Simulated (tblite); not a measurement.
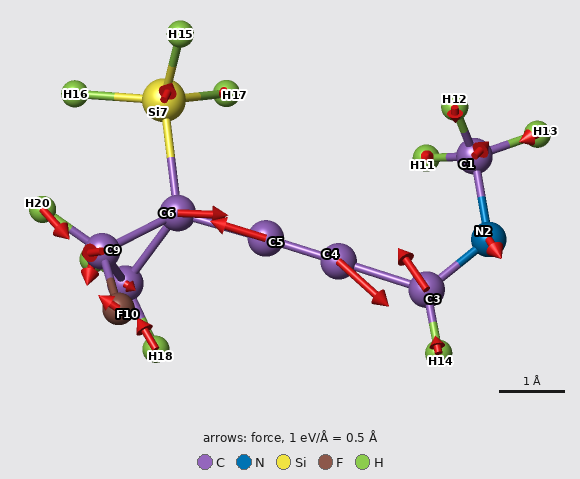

Starting geometry of C₇H₁₀FNSi with the computed forces as red arrows. The picture is a ball-and-stick view, seen at a tilt.

The calculation used tblite, GFN2-xTB geometry optimisation, gas phase. 

Question: Is this structure relaxed? If not, where do the atoms go?

Answer: It isn't relaxed: the largest force vector, on a C atom, is 2.25 eV/Å. The final displacements have little in common with the starting forces (cosine between the two patterns 0.18). The energy falls by 11.4 kcal/mol in 108 geometry steps. The atom that moves furthest after the best rigid fit is an H atom (0.86 Å). Largest moves by element: H 0.86 Å, C 0.17 Å, N 0.17 Å, Si 0.10 Å, F 0.06 Å. Some distances before and after: C–H 1.122 → 1.084 Å, C–C 1.455 → 1.417 Å, C–C 1.514 → 1.484 Å, C–C 1.481 → 1.509 Å. Among the angles between lasting bonds that change: F–C–H 119.7° → 109.8°, N–C–C 118.1° → 127.6°, C–C–H 111.5° → 118.7°. Among other motions, torsion angles change about C–N by about 45°. The run took 1.7 s on 1 thread of Arm Neoverse N1, on a shared host.
